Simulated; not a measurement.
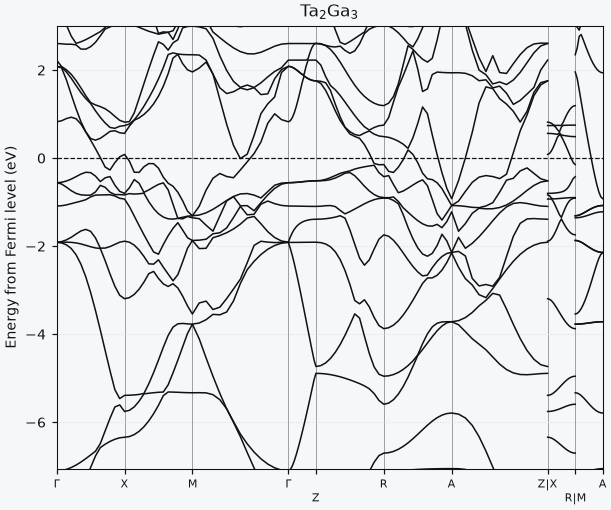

Band structure of Ta₂Ga₃, space group P4/mmm, 5 atoms in the cell. DFT PBE, scalar-relativistic, plane waves, PAW, no spin polarisation, 12×12×6 k mesh. Energies are counted from the Fermi level.

A metal: 2 bands cross the Fermi level along this path. Bands cross the Fermi level on Γ–X, X–M, M–Γ, Z–R, R–A, A–Z, X–R and M–A, and not on Γ–Z. At A the nearest levels lie 0.92 eV below and 1.94 eV above the Fermi level.

The structure is an invented one, so it need not be a known or stable phase. Spin-orbit coupling is left out, which matters for Ta.

The PBE single point behind this (5 atoms in its input) took 91 s of wall time on one thread of Arm Neoverse V2, with a peak memory of 0.71 GiB. The host was shared, so the time is rough. The program was a development build.
